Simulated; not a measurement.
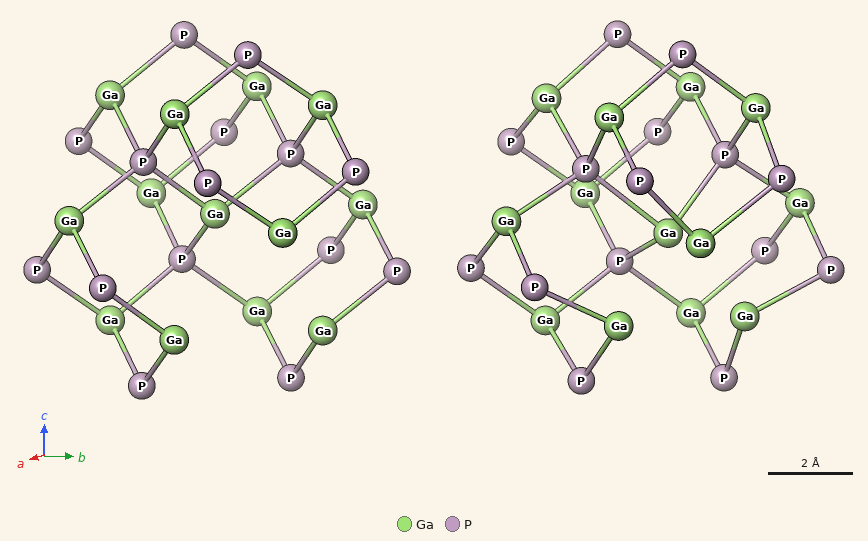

Two geometries of a defect cell of composition Ga32P31 (cell charge −1), drawn at one scale. One is the start of a relaxation, the other its converged end. The picture is a ball-and-stick view of the atoms within 5.0 Å of the atom that moves most (axes of the cell of the calculation, reduced to other axes (origin shifted)), seen slightly off an axis. Lengths and directions refer to the drawn axes.

Method: DFT, PBEsol, PAW, plane waves. Set-up: plane-wave cutoff 420 eV; k-point mesh 1 × 1 × 1; mesh shifted by (0.25, 0.25, 0.25); collinear spin; atoms relaxed in a fixed cell; force threshold 0.03 eV/Å; at most 80 steps.

**Which geometry has the lower energy?**

The right one is the relaxed one. The energy falls by 1.523 eV per cell of the calculation in 13 accepted moves (14 points after the start). The largest force component goes from 1 to 0.029 eV/Å. The line search rejected the trial step at point 11 of the run. The largest move is that of a Ga atom, 0.65 Å along [0 1 −1]. Largest moves by element: Ga 0.65 Å, P 0.27 Å. The cell doesn't change. Near-neighbour distances that change, for instance: Ga–P 2.307 → 2.623 Å, Ga–P 2.359 → 2.526 Å, Ga–P 2.435 → 2.351 Å, Ga–P 2.307 → 2.379 Å. Among the angles between lasting bonds that change: P–Ga–P 110.3° → 93.0°, P–Ga–P 109.2° → 93.0°, Ga–P–Ga 110.0° → 121.6°. The program noted that the starting moments weren't kept. The run took 51 s on 1 × NVIDIA H100 80GB HBM3 with 4 threads of AMD EPYC 7R13 Processor, peak memory 1.5 GiB.

Limits of the set-up: the cell is charged, on a uniform background, and energies carry no finite-size correction.
